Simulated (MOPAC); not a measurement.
**MNDOD run of CHO2 (SMILES O=[C]O)**

Aim: the vertical ionisation energy of CHO2 at MNDOD, from 2 runs. 

The results are computed with MOPAC 23.2.5.

16 further runs of the same task are left out: 16 set aside as unsound or not needed.

### 1 Starting point

CHO2: 4 atoms, total charge 0, spin state doublet. As SMILES, `O=[C]O`. Geometry: optimised at MNDOD.

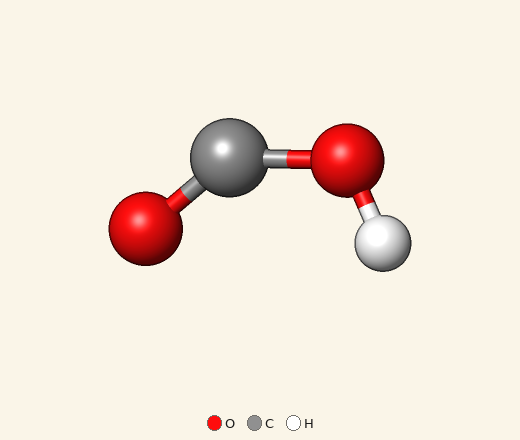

Viewed from a chosen angle; oxygen red, carbon grey, hydrogen white.

### 2 Vibrational wavenumbers at MNDOD

Contents of calc.mop:

```
FORCE DOUBLET UHF THERMO(298,398,100) MNDOD AUX(PRECISION=6) T=10M THREADS=1
CHO2 charge 0

O 0.091729 1 0.318656 1 1.413529 1
C 0.440946 1 -0.266499 1 0.430514 1
O 0.145945 1 -0.355128 1 -0.840439 1
H -0.572680 1 0.200640 1 -1.139789 1
```

On the command line:

```console
$ mopac calc.mop
```

calc.out:

```text
MOPAC v23.2.5
MNDOD CALCULATION RESULTS
[...]
           Empirical Formula: C H O2  =     4 atoms
      MOLECULAR POINT GROUP   :   Cs
[...]
 DIPOLE           X         Y         Z       TOTAL
 POINT-CHG.     1.104     0.889    -0.003     1.418
 HYBRID        -0.320     1.017    -0.003     1.067
 SUM            0.784     1.907    -0.006     2.062
          GRADIENT NORM =   0.11883
[...]
          ZERO POINT ENERGY      14.084 KCAL/MOL
[...]
 FREQUENCY           370.57         O 3 -- H 4         +67.6% ( 72.4%)      0.0%
[...]
 FREQUENCY           545.06         C 2 -- O 3         +47.8% (121.4%)      0.0%
[...]
 FREQUENCY          1323.58         O 3 -- H 4         +57.3% ( 87.4%)      0.1%
[...]
 FREQUENCY          1467.17         O 3 -- H 4         +41.3% ( 66.3%)     38.3%
[...]
 FREQUENCY          2277.60         O 1 -- C 2         +65.5% ( 97.4%)     98.9%
[...]
 FREQUENCY          3868.54         O 3 -- H 4         +99.6% (100.0%)     99.9%
[...]
   TEMP. (K)   PARTITION FUNCTION   H.O.F.    ENTHALPY  HEAT CAPACITY ENTROPY
                                   KCAL/MOL   CAL/MOLE    CAL/K/MOL  CAL/K/MOL
 298.00  VIB.     0.1297D+01                   343.4618     2.9070     1.6695
         ROT.     0.5895D+04                   888.3052     2.9809    20.2340
         INT.     0.7646D+04                  1231.7670     5.8879    21.9035
         TRA.     0.2920D+27                  1480.5087     4.9681    37.3367
         TOT.                      -54.628    2712.2757    10.8560    59.2402
 298.00  VIB.     0.1297D+01                   343.4618     2.9070     1.6695
         ROT.     0.5895D+04                   888.3052     2.9809    20.2340
[...]
           FORCE CONSTANT IN CARTESIAN COORDINATES (Millidynes/A)
    ATOM   CHEMICAL       X               Y               Z
   NUMBER   SYMBOL  FORCE CONSTANT  FORCE CONSTANT  FORCE CONSTANT
      1       O       19.754320        0.617162        0.058295
      2       C       23.621276        6.322794        0.255762
      3       O        8.416670       11.788491        0.206375
      4       H        1.303349        8.089034        0.046772
[...]
 * JOB ENDED NORMALLY *
[...]
```

It took 0.1 s on 1 thread of Arm Neoverse N1, shared host.

### 3 The singlet cation: a single-point energy at MNDOD

Contents of input.mop:

```
MNDOD CHARGE=1 1SCF DISP AUX(PRECISION=6) T=10M THREADS=1
CHO2, MNDOD

O 0.091729 1 0.318656 1 1.413529 1
C 0.440946 1 -0.266499 1 0.430514 1
O 0.145945 1 -0.355128 1 -0.840439 1
H -0.572680 1 0.200640 1 -1.139789 1
```

On the command line:

```console
$ mopac input.mop
```

input.out, shortened:

```text
MOPAC v23.2.5
MNDOD CALCULATION RESULTS
[...]
           Empirical Formula: C H O2  =     4 atoms
      MOLECULAR POINT GROUP   :   Cs
[...]
     SCF FIELD WAS ACHIEVED
[...]
                              SUM =        176.25704 KCAL/MOL = FINAL HEAT OF FORMATION
          TOTAL ENERGY            =       -775.33582 EV
          ELECTRONIC ENERGY       =      -1554.88428 EV
          CORE-CORE REPULSION     =        779.54846 EV
          COSMO AREA              =         69.59 SQUARE ANGSTROMS
          COSMO VOLUME            =         50.93 CUBIC ANGSTROMS
          IONIZATION POTENTIAL    =         21.150704 EV
          HOMO LUMO ENERGIES (EV) =        -21.151 -9.757
          NO. OF FILLED LEVELS    =          8
          MOLECULAR WEIGHT        =         45.0177         POINT GROUP:  Cs
[...]
                             CARTESIAN COORDINATES
   1    O        0.091729000     0.318656000     1.413529000
   2    C        0.440946000    -0.266499000     0.430514000
   3    O        0.145945000    -0.355128000    -0.840439000
   4    H       -0.572680000     0.200640000    -1.139789000
           Empirical Formula: C H O2  =     4 atoms
      MOLECULAR POINT GROUP   :   Cs
[...]
              NET ATOMIC CHARGES AND DIPOLE CONTRIBUTIONS
  ATOM NO.   TYPE          CHARGE      No. of ELECS.   s-Pop       p-Pop
    1          O           0.119580        5.8804     1.88804     3.99238
    2          C           0.625563        3.3744     1.25761     2.11683
    3          O          -0.084323        6.0843     1.78559     4.29873
    4          H           0.339181        0.6608     0.66082
 DIPOLE           X         Y         Z       TOTAL
 POINT-CHG.    -0.524     0.235    -0.818     1.000
 HYBRID        -0.092     0.056    -0.086     0.138
 SUM           -0.616     0.291    -0.904     1.132
[...]
 * JOB ENDED NORMALLY *
[...]
```

Wall time 0.04 s (1 thread of Arm Neoverse N1, shared host).

### 4 Results

Level: MNDOD.

| quantity | value |
| --- | --- |
| run 2, MNDOD: heat of formation | -54.6 kcal/mol |
| run 2, MNDOD: lowest harmonic wavenumber | 371 cm⁻¹ |
| run 2, MNDOD: highest harmonic wavenumber | 3869 cm⁻¹ |
| run 2, MNDOD: zero-point energy | 58.9 kJ/mol |
| singlet cation: total energy | -28.49307 Eh |
| singlet cation: HOMO energy | -21.15 eV |
| singlet cation: LUMO energy | -9.76 eV |
| singlet cation: HOMO–LUMO gap | 11.39 eV |
| singlet cation: heat of formation | 176.3 kcal/mol |
| vertical ionisation energy (to the singlet cation) | 10.012 eV |

In words: Removing an electron at fixed nuclei costs 10.01 eV (231 kcal/mol). Only the singlet of the ionised species was computed; a triplet could lie lower. All 6 modes (run 2, MNDOD) are real, so the shape is a minimum at this level.
